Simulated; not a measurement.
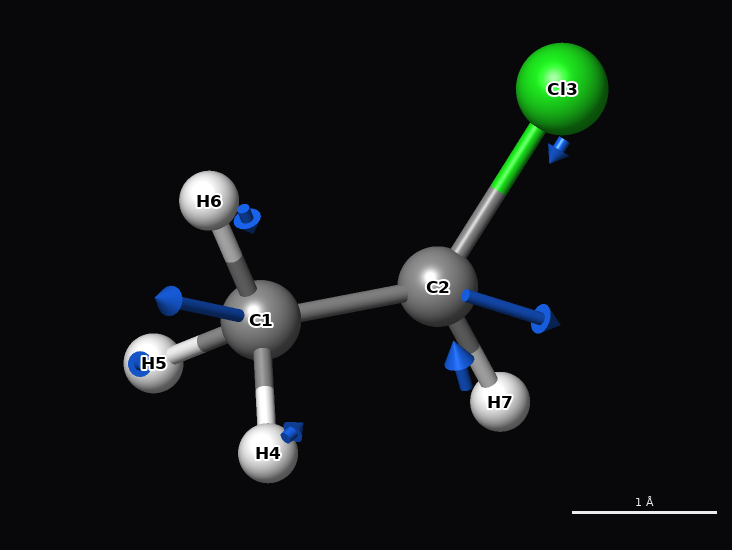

Arrows show the forces on the atoms, 0.4 Å of arrow for 1 eV/Å; forces under a tenth of the largest aren't drawn. The species has charge +1 and is a spin singlet. Level of theory: RHF-CCSD(T) (frozen core)/def2-TZVPP.

On which atom is the force largest, and how large is it?

Answer. On C1: 2.47 eV/Å.

Which bond do the forces act along most?

Answer. C1–C2, now 1.408 Å: the forces push its atoms apart, so a first step downhill lengthens it.

List the force components in the frame of the picture (x right, y up, z towards the viewer), in eV/Å.

```
atom     Fx     Fy     Fz
  C1  −1.48   0.32   1.96
  C2   1.66  −0.52  −1.29
 Cl3  −0.27  −0.43  −0.01
  H4   0.31   0.27  −0.25
  H5  −0.18  −0.01  −0.51
  H6   0.18  −0.45  −0.44
  H7  −0.23   0.82   0.54
```

The CCSD(T)/def2-TZVPP run behind this (7 atoms in its input) needed 46 s of wall time on 4 threads (processor not recorded). The program was a development build.
